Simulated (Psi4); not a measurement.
Field calculation, with input and output: BPH5 (charge −1)

BPH5, charge −1, SMILES [BH3-]P, computed with CC2/DZP, RHF, in an applied electric field (Psi4 1.11).

The geometry comes from this level: GFN2-xTB.

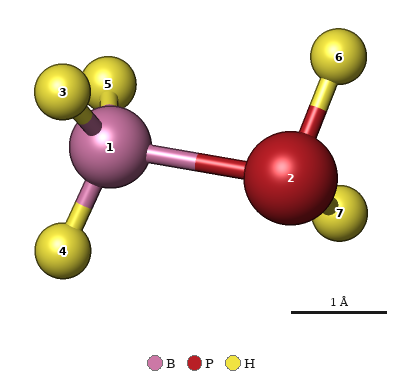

**Figure 1.** The structure as given in the input (ball-and-stick view, seen at a tilt; atoms are numbered from 1 in the order of the input). Bond lengths as drawn: B–H 1.21 Å, B–P 1.99 Å and H–P 1.38 to 1.39 Å.

Input (calc.in)
```
memory 1600 mb

molecule system {
  -1 1
  B     -0.95642819    -0.98246861    -0.68755795
  P      1.31804618     0.56727689     1.88090110
  H     -2.99400648    -1.21741826     0.32960603
  H     -0.05170291    -3.02573498    -1.18550079
  H     -1.05356011     0.38843320    -2.51399715
  H      0.41405789     3.02265473     1.83511304
  H      3.32357472     1.24727593     0.34145461
  units au
  symmetry c1
  no_reorient
  no_com
}

set {
  basis          DZP
  scf_type       df
  freeze_core    true
  perturb_h      true
  perturb_with   dipole
  perturb_dipole [0.0, 0.0, 0.002]
}

result, w = energy('cc2', return_wfn=True)
```

Hardware: 1 thread of AMD EPYC (Zen 3), 64 GiB of memory available, shared host.

Command:
```bash
psi4 calc.in calc.out -n 1
```

The program's output
```
Psi4 1.11 release

   => Loading Basis Set <=

    Name: DZP
    Role: ORBITAL
    Keyword: BASIS

         ---------------------------------------------------------
                                   SCF
                              RHF Reference
                        1 Threads,   1525 MiB Core
         ---------------------------------------------------------

  ==> Geometry <==

    Molecular point group: c1
    Full point group: C1

    Geometry (in Bohr), charge = -1, multiplicity = 1:

       Center              X                  Y                   Z               Mass
    ------------   -----------------  -----------------  -----------------  -----------------
         B           -0.956428190000    -0.982468610000    -0.687557950000    11.009305360000
         P            1.318046180000     0.567276890000     1.880901100000    30.973761998420
         H           -2.994006480000    -1.217418260000     0.329606030000     1.007825032230
         H           -0.051702910000    -3.025734980000    -1.185500790000     1.007825032230
         H           -1.053560110000     0.388433200000    -2.513997150000     1.007825032230
         H            0.414057890000     3.022654730000     1.835113040000     1.007825032230
         H            3.323574720000     1.247275930000     0.341454610000     1.007825032230

  Running in c1 symmetry.

  Rotational constants: A =      1.74594  B =      0.25788  C =      0.25122 [cm^-1]
  Rotational constants: A =  52342.00545  B =   7731.10804  C =   7531.42610 [MHz]
  Nuclear repulsion =   51.203318912518540

  Charge       = -1
  Multiplicity = 1
  Electrons    = 26
  Nalpha       = 13
  Nbeta        = 13

  ==> Algorithm <==

  SCF Algorithm Type is DF.
  DIIS enabled.
  MOM disabled.
  Fractional occupation disabled.
  Guess Type is SAD.
  Energy threshold   = 1.00e-08
  Density threshold  = 1.00e-08
  Integral threshold = 1.00e-12

  ==> Primary Basis <==

  Basis Set: DZP
    Blend: DZP
    Number of shells: 33
    Number of basis functions: 65
    Number of Cartesian functions: 65
    Spherical Harmonics?: false
    Max angular momentum: 2

   => Loading Basis Set <=

    Name: (DZP AUX)
    Role: JKFIT
    Keyword: DF_BASIS_SCF

  ==> Integral Setup <==

  DFHelper Memory: AOs need 0.013 GiB; user supplied 1.118 GiB.
  SCF_SUBTYPE=INCORE selected. In-core MEM_DF algorithm will be used.
  Using in-core AOs.

  ==> MemDFJK: Density-Fitted J/K Matrices <==

    J tasked:                   Yes
    K tasked:                   Yes
    wK tasked:                   No
    Memory [MiB]:              1144
    Algorithm:                 Core
    Schwarz Cutoff:           1E-12
    Mask sparsity (%):       0.0947
    Fitting Condition:        1E-10

   => Auxiliary Basis Set <=

  Basis Set: (DZP AUX)
    Blend: DEF2-UNIVERSAL-JKFIT
    Number of shells: 93
    Number of basis functions: 344
    Number of Cartesian functions: 344
    Spherical Harmonics?: false
    Max angular momentum: 4

  Perturbing V by 0.002000 mu(z).
  Minimum eigenvalue in the overlap matrix is 1.2356208855E-03.
  Reciprocal condition number of the overlap matrix is 2.1203512839E-04.
    Using symmetric orthogonalization.

  ==> Pre-Iterations <==

  SCF Guess: Superposition of Atomic Densities via on-the-fly atomic UHF (no occupation information).

   -------------------------
    Irrep   Nso     Nmo
   -------------------------
     A         65      65
   -------------------------
    Total      65      65
   -------------------------

  ==> Iterations <==

                           Total Energy        Delta E     RMS |[F,P]|

   @DF-RHF iter SAD:  -367.52810854560147   -3.67528e+02   0.00000e+00
   @DF-RHF iter   1:  -368.21163606302832   -6.83528e-01   5.20598e-03 ADIIS/DIIS
   @DF-RHF iter   2:  -368.29003739457812   -7.84013e-02   1.89622e-03 ADIIS/DIIS
   @DF-RHF iter   3:  -368.29990710250388   -9.86971e-03   3.26326e-04 ADIIS/DIIS
   @DF-RHF iter   4:  -368.30056926242423   -6.62160e-04   6.69420e-05 DIIS
   @DF-RHF iter   5:  -368.30060063489515   -3.13725e-05   1.46781e-05 DIIS
   @DF-RHF iter   6:  -368.30060183425360   -1.19936e-06   2.96466e-06 DIIS
   @DF-RHF iter   7:  -368.30060189446050   -6.02069e-08   6.47075e-07 DIIS
   @DF-RHF iter   8:  -368.30060189794119   -3.48069e-09   1.24615e-07 DIIS
   @DF-RHF iter   9:  -368.30060189805215   -1.10958e-10   2.32347e-08 DIIS
   @DF-RHF iter  10:  -368.30060189805602   -3.86535e-12   4.41652e-09 DIIS
  Energy and wave function converged.

  ==> Post-Iterations <==

    Orbital Energies [Eh]
    ---------------------

    Doubly Occupied:

       1A    -79.695322     2A     -7.321625     3A     -7.240947
       4A     -5.134250     5A     -5.133582     6A     -5.132029
       7A     -0.632033     8A     -0.449346     9A     -0.313262
      10A     -0.248222    11A     -0.210958    12A     -0.187427
      13A     -0.120455

    Virtual:

      14A      0.371527    15A      0.392858    16A      0.409739
      17A      0.413866    18A      0.440398    19A      0.583086
      20A      0.678639    21A      0.687489    22A      0.693756
      23A      0.818672    24A      0.834126    25A      0.883506
      26A      0.898016    27A      1.056472    28A      1.165547
      29A      1.183586    30A      1.202682    31A      1.226560
      32A      1.356745    33A      1.498800    34A      1.507805
      35A      1.546743    36A      1.661157    37A      1.720860
      38A      1.851603    39A      1.855376    40A      2.297322
      41A      2.304217    42A      2.340591    43A      2.344927
      44A      2.372582    45A      2.387739    46A      2.507564
      47A      2.527804    48A      2.670360    49A      2.681331
      50A      2.810773    51A      3.022937    52A      3.025262
      53A      3.127983    54A      3.182240    55A      3.465782
      56A      3.686747    57A      3.689480    58A      4.329666
      59A      5.201375    60A      5.568379    61A      5.661988
      62A      5.693311    63A     12.685714    64A     21.201720
      65A    178.382393

    Final Occupation by Irrep:
              A
    DOCC [    13 ]
    NA   [    13 ]
    NB   [    13 ]

  @DF-RHF Final Energy:  -368.30060189805602

   => Energetics <=

    Nuclear Repulsion Energy =             51.2033189125185402
    One-Electron Energy =                -615.3689253597550533
    Two-Electron Energy =                 195.8650045491805258
    Total Energy =                       -368.3006018980560157

Computation Completed

Properties will be evaluated at   0.000000,   0.000000,   0.000000 [a0]

Properties computed using the SCF density matrix

 Multipole Moments:

 ------------------------------------------------------------------------------------
     Multipole            Electronic (a.u.)      Nuclear  (a.u.)        Total (a.u.)
 ------------------------------------------------------------------------------------

 L = 1.  Multiply by 2.5417464519 to convert [e a0] to [Debye]
 Dipole X            :        -14.4401458           14.6269149            0.1867691
 Dipole Y            :         -3.4777301            4.0120209            0.5342908
 Dipole Z            :        -23.9223154           23.5824025           -0.3399129
 Magnitude           :                                                    0.6602198

 ------------------------------------------------------------------------------------

	total time  =          2 seconds =       0.03 minutes
 MINTS: Wrapper to libmints.

   Calculation information:
      Number of threads:                 1
      Number of atoms:                   7
      Number of AO shells:              33
      Number of SO shells:              33
      Number of primitives:             61
      Number of atomic orbitals:        65
      Number of basis functions:        65

      Number of irreps:                  1
      Integral cutoff                 1.00e-12
      Number of functions per irrep: [  65 ]

 OEINTS: Overlap, kinetic, potential, dipole, and quadrupole integrals
         stored in file 35.

      Computing two-electron integrals...done
      Computed 2172083 non-zero two-electron integrals.
        Stored in file 33.

	Wfn Parameters:
	--------------------
	Wavefunction         = CC2
	Number of irreps     = 1
	Number of MOs        = 65
	Number of active MOs = 59
	AO-Basis             = NONE
	Semicanonical        = false
	Reference            = RHF
	Print Level          = 1

	IRREP	# MOs	# FZDC	# DOCC	# SOCC	# VIRT	# FZVR
	-----	-----	------	------	------	------	------
	 A	   65	    6	    7	    0	    52	    0
	Transforming integrals...
	IWL integrals will be deleted.
	(OO|OO)...
	Presorting SO-basis two-electron integrals.
	Sorting File: SO Ints (nn|nn) nbuckets = 1
	Constructing frozen core operators
	Starting first half-transformation.
	Sorting half-transformed integrals.
	First half integral transformation complete.
	Starting second half-transformation.
	Two-electron integral transformation complete.
	(OO|OV)...
	Starting second half-transformation.
	Two-electron integral transformation complete.
	(OO|VV)...
	Starting second half-transformation.
	Two-electron integral transformation complete.
	(OV|OO)...
	Starting first half-transformation.
	Sorting half-transformed integrals.
	First half integral transformation complete.
	Starting second half-transformation.
	Two-electron integral transformation complete.
	(OV|OV)...
	Starting second half-transformation.
	Two-electron integral transformation complete.
	(OV|VV)...
	Starting second half-transformation.
	Two-electron integral transformation complete.
	(VV|OO)...
	Starting first half-transformation.
	Sorting half-transformed integrals.
	First half integral transformation complete.
	Starting second half-transformation.
	Two-electron integral transformation complete.
	(VV|OV)...
	Starting second half-transformation.
	Two-electron integral transformation complete.
	(VV|VV)...
	Starting second half-transformation.
	Two-electron integral transformation complete.
	Frozen core energy     =   -389.43609357388476

	Size of irrep 0 of <ab|cd> integrals:      7.312 (MW) /     58.493 (MB)
	Total:                                     7.312 (MW) /     58.493 (MB)

	Size of irrep 0 of <ia|bc> integrals:      0.984 (MW) /      7.874 (MB)
	Total:                                     0.984 (MW) /      7.874 (MB)

	Size of irrep 0 of tijab amplitudes:       0.132 (MW) /      1.060 (MB)
	Total:                                     0.132 (MW) /      1.060 (MB)

	Nuclear Rep. energy          =     51.20331891251854
	SCF energy                   =   -368.30060189805602
	One-electron energy          =    -55.81225184254523
	Two-electron energy          =     25.74439859357707
	Reference energy             =   -368.30062791033436

	total time  =          2 seconds =       0.03 minutes
            **************************
            *                        *
            *        CCENERGY        *
            *                        *
            **************************

    Nuclear Rep. energy (wfn)     =   51.203318912518540
    SCF energy          (wfn)     = -368.300601898056016
    Reference energy    (file100) = -368.300627910334356

    Input parameters:
    -----------------
    Wave function   =     CC2
    Reference wfn   =     RHF
    Brueckner       =     No
    Memory (Mbytes) =     1600.0
    Maxiter         =     50
    R_Convergence   =     1.0e-07
    E_Convergence   =     1.0e-06
    Restart         =     Yes
    DIIS            =     Yes
    AO Basis        =     NONE
    ABCD            =     NEW
    Cache Level     =     2
    Cache Type      =     LOW
    Print Level     =     1
    Num. of threads =     1
    # Amps to Print =     10
    Print MP2 Amps? =     No
    Analyze T2 Amps =     No
    Print Pair Ener =     No
    Local CC        =     No
    SCS-MP2         =     False
    SCSN-MP2        =     False
    SCS-CCSD        =     False

MP2 correlation energy -0.2338741563701714
                Solving CC Amplitude Equations
                ------------------------------
  Iter             Energy              RMS        T1Diag      D1Diag    New D1Diag    D2Diag
  ----     ---------------------    ---------   ----------  ----------  ----------   --------
     0        -0.233874156370171    0.000e+00    0.000000    0.000000    0.000000    0.119452
     1        -0.233818559822783    2.348e-02    0.006275    0.012584    0.012584    0.119452
     2        -0.235295581121570    6.583e-03    0.007657    0.015657    0.015657    0.120661
     3        -0.235488959944741    2.472e-03    0.008449    0.017637    0.017637    0.120868
     4        -0.235475362782431    5.981e-04    0.008553    0.018057    0.018057    0.120890
     5        -0.235475421103920    1.424e-04    0.008569    0.018165    0.018165    0.120889
     6        -0.235475522045314    4.415e-05    0.008572    0.018200    0.018200    0.120888
     7        -0.235475430972724    8.286e-06    0.008572    0.018205    0.018205    0.120888
     8        -0.235475444051636    2.050e-06    0.008572    0.018206    0.018206    0.120888
     9        -0.235475449423508    4.436e-07    0.008572    0.018206    0.018206    0.120888
    10        -0.235475449098501    1.386e-07    0.008572    0.018206    0.018206    0.120888
    11        -0.235475449430992    3.659e-08    0.008572    0.018206    0.018206    0.120888

    Iterations converged.

    Largest TIA Amplitudes:
              6   0         0.0095859174
              2   1        -0.0093219886
              6  11         0.0085518379
              4   7        -0.0079078476
              2   3         0.0073414220
              6   5         0.0067184019
              3   8        -0.0064003898
              6  18        -0.0059595418
              3   4         0.0054475810
              2  10         0.0054105270

    Largest TIjAb Amplitudes:
      6   6   4   4        -0.0353019762
      4   4   7   7        -0.0346184596
      2   2   1   1        -0.0276307806
      3   3   8   8        -0.0271598073
      2   2  10  10        -0.0210685306
      4   4   3   3        -0.0202734250
      1   1   6   6        -0.0199137254
      6   6  12  12        -0.0189248129
      6   6   1   1        -0.0187154099
      4   4   6   6        -0.0169546054

    SCF energy       (wfn)                    = -368.300601898056016
    Reference energy (file100)                = -368.300627910334356

    Opposite-spin MP2 correlation energy      =   -0.193356089385741
    Same-spin MP2 correlation energy          =   -0.040518066984430
    Singles MP2 correlation energy            =   -0.000000000000000
    MP2 correlation energy                    =   -0.233874156370171
      * MP2 total energy                      = -368.534502066704533
    CC2 correlation energy                    =   -0.235475449430992
      * CC2 total energy                      = -368.536103359765320

    Psi4 run time: 0:00:09.21
```

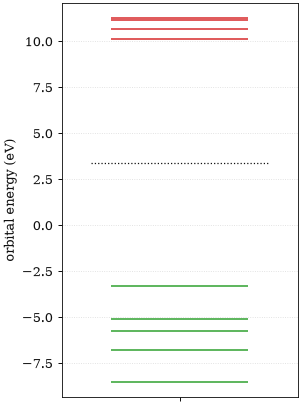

**Figure 2.** Orbital energies near the frontier (SCF reference); the dotted line parts filled from empty levels, and levels within 0.02 eV of each other stand side by side. Highest filled −3.28 eV, lowest empty 10.11 eV, 13.39 eV apart.

Key numbers

```tsv
quantity	value
outcome	converged
total energy	−368.536103 hartree
SCF energy	−368.300602 hartree
MP2 energy	−368.534502 hartree
correlation energy	−0.235475 hartree
basis functions	65
T1 diagnostic	0.009
HOMO of the SCF reference	−3.28 eV
LUMO of the SCF reference	10.11 eV
wall time	11 s
peak memory	0.32 GiB
```
